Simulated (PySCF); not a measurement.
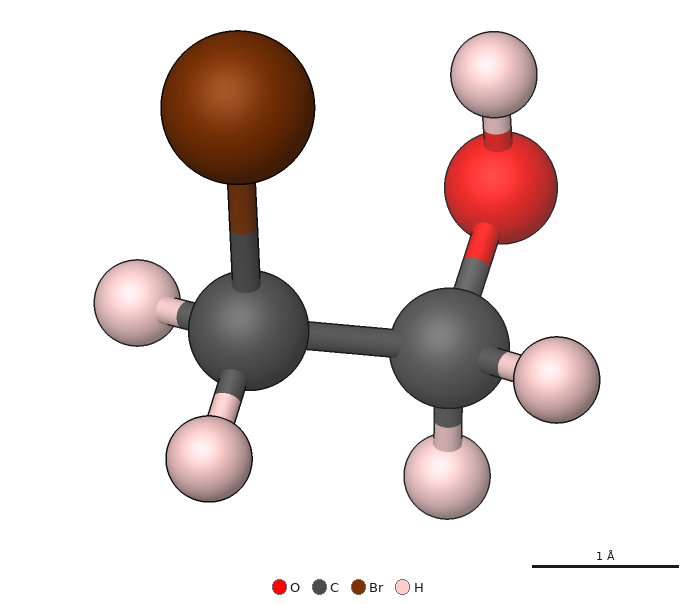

Every bond is drawn as one stick, whatever its order.

The computed structure is the end point of a PBE0-D3(BJ)/def2-SVP optimisation. No frequency run is at hand to confirm it as a minimum.

Count the atoms of each element.

C₂H₅BrO, 9 atoms: 2 carbon, 5 hydrogen, 1 bromine and 1 oxygen.

Name some functional groups or characteristic bonds that it holds.

Among them: alcohol, C–Br bond.

Does it have rings?

It has no ring.

More results for the same structure follow; atom numbers are the same in all pictures, views and colours differ.

### Shape

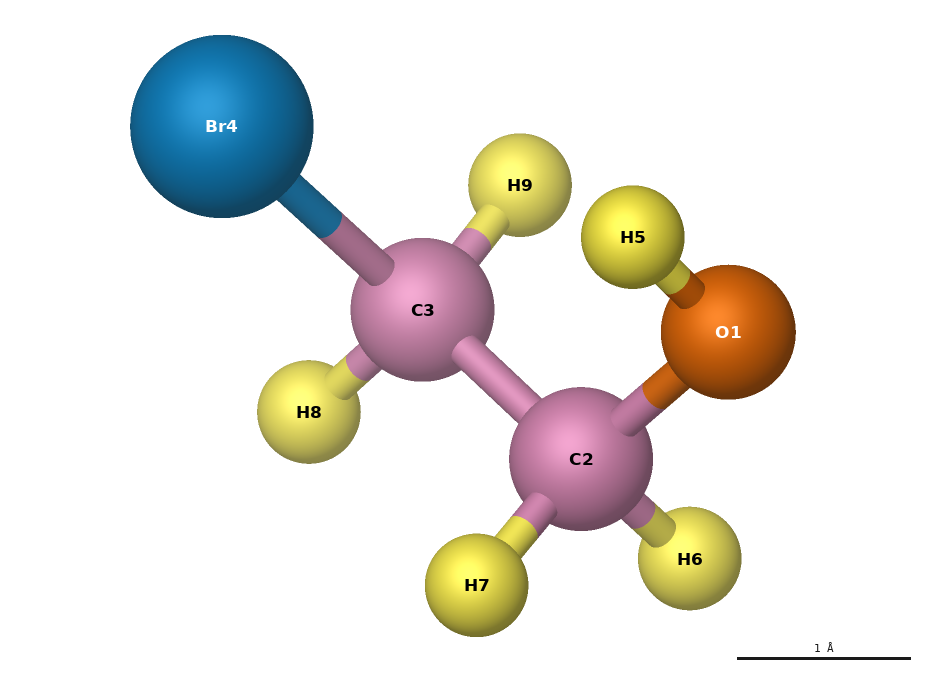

No frequency run is at hand to confirm it as a minimum.

Estimate the angles C2–O1–H5, O1–C2–C3, O1–C2–H6, O1–C2–H7, C3–C2–H6, C3–C2–H7, C2–C3–Br4, C2–C3–H8, C2–C3–H9, Br4–C3–H8, Br4–C3–H9.

```csv
angle,degrees
C2–O1–H5,107.1
O1–C2–C3,113.1
O1–C2–H6,107.2
O1–C2–H7,112.6
C3–C2–H6,107.4
C3–C2–H7,109.2
C2–C3–Br4,110.5
C2–C3–H8,112.3
C2–C3–H9,111.4
Br4–C3–H8,106.5
Br4–C3–H9,105.8
```

### Bond orders

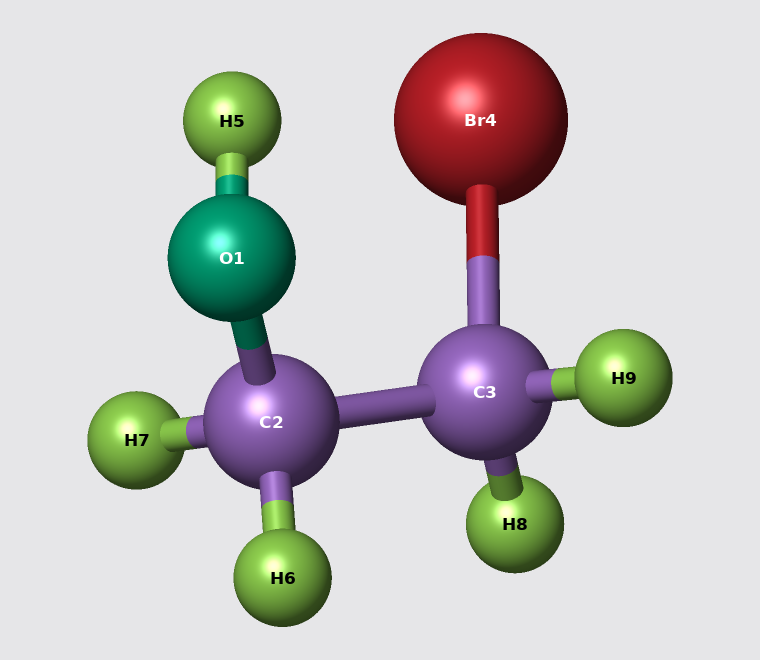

Every bond is drawn as one stick. No frequency run is at hand to confirm it as a minimum. Computed with PBE0/pcSseg-1 in chloroform (IEF-PCM) (PySCF 2.14.0).

List the Mayer bond orders of O1–C2, O1–H5, C2–C3, C2–H6, C2–H7, C3–Br4, C3–H8, C3–H9.

```json
{"bond": "O1–C2", "Mayer order": "0.97", "length (Å)": "1.391"}
{"bond": "O1–H5", "Mayer order": "0.94", "length (Å)": "0.966"}
{"bond": "C2–C3", "Mayer order": "1.01", "length (Å)": "1.513"}
{"bond": "C2–H6", "Mayer order": "0.93", "length (Å)": "1.104"}
{"bond": "C2–H7", "Mayer order": "0.94", "length (Å)": "1.109"}
{"bond": "C3–Br4", "Mayer order": "0.96", "length (Å)": "1.952"}
{"bond": "C3–H8", "Mayer order": "0.93", "length (Å)": "1.098"}
{"bond": "C3–H9", "Mayer order": "0.93", "length (Å)": "1.098"}
```

### Charges

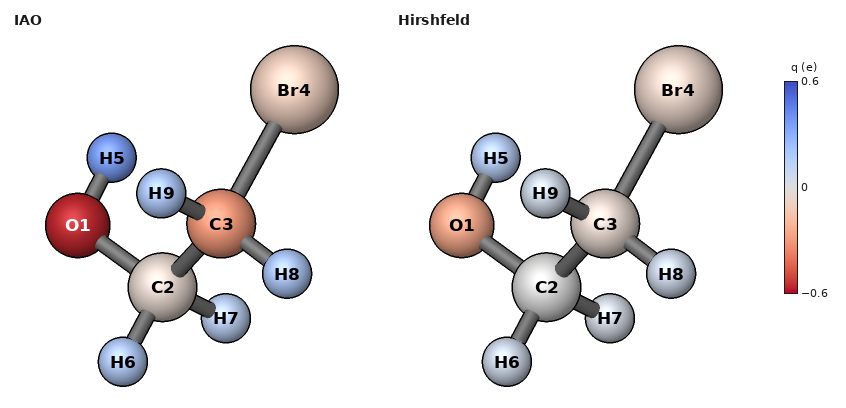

Atomic charges of one calculation by 2 schemes, on one colour scale. No frequency run is at hand to confirm it as a minimum. Method: PBE0/pcSseg-1 in chloroform (IEF-PCM) (PySCF 2.14.0).

Which scheme gives the most polar picture (largest mean size of the charges)?

The IAO charges are the largest in size here.

On which atom do the schemes disagree most?

On O1 (from −0.56 to −0.24 e).

List the charges (e), one line for each set of equivalent atoms.

```csv
atom,IAO,Hirshfeld
O1,−0.56,−0.24
C2,−0.04,0.00
C3,−0.30,−0.04
Br4,−0.10,−0.06
H5,0.35,0.14
H6,0.16,0.06
H7,0.13,0.04
H8,0.18,0.06
H9,0.17,0.05
```

### Dipole moment

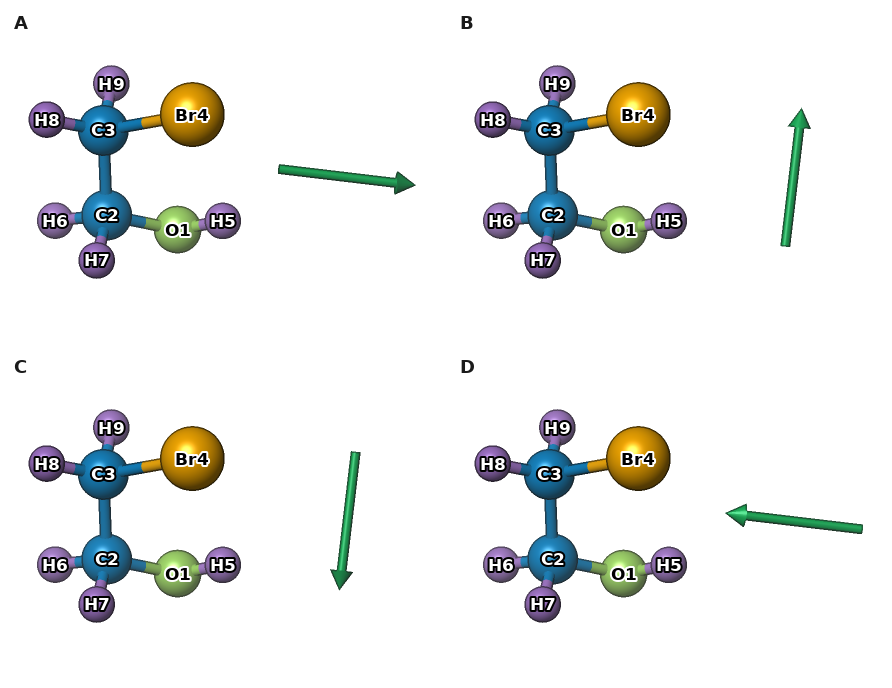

The same molecule four times, each with an arrow. No frequency run is at hand to confirm it as a minimum. Level of theory: B3LYP/def2-SVPD in dimethylsulfoxide (IEF-PCM) (PySCF 2.14.0).

Which arrow points along the dipole moment, from the negative to the positive end?

D. The dipole moment is 2.16 D; it points from the side of H5 to the side of H8 (the outermost atoms at the two ends).

### NMR shielding

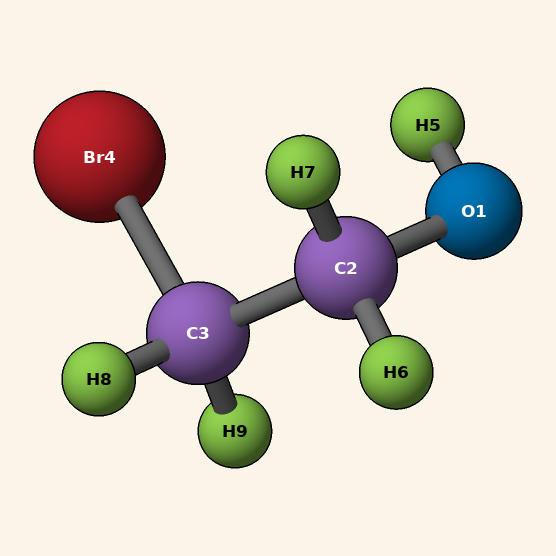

No frequency run is at hand to confirm it as a minimum. Level of theory: GIAO PBE0/pcSseg-1 NMR shielding, non-relativistic, IEF-PCM chloroform (PySCF 2.14.0). Principal shieldings σ11 ≤ σ22 ≤ σ33, span Ω = σ33 − σ11, skew κ = 3(σiso − σ22)/Ω.

Give the shielding tensors of the O atoms.

| atom | σ11 | σ22 | σ33 | σiso | Ω | κ |
| --- | --- | --- | --- | --- | --- | --- |
| O1 | 281.2 | 308.4 | 331.3 | 307.0 | 50.1 | −0.08 |

Shieldings and span in ppm.

Wall times with 9 atoms in the input: PBE0/pcSseg-1 NMR shielding, 14 s; TDDFT B3LYP/def2-SVPD, 15 s; PBE0-D3(BJ)/def2-SVP geometry optimisation, 45 s. They ran on one thread (processor not recorded). The times give a sense of scale, and aren't a controlled comparison.
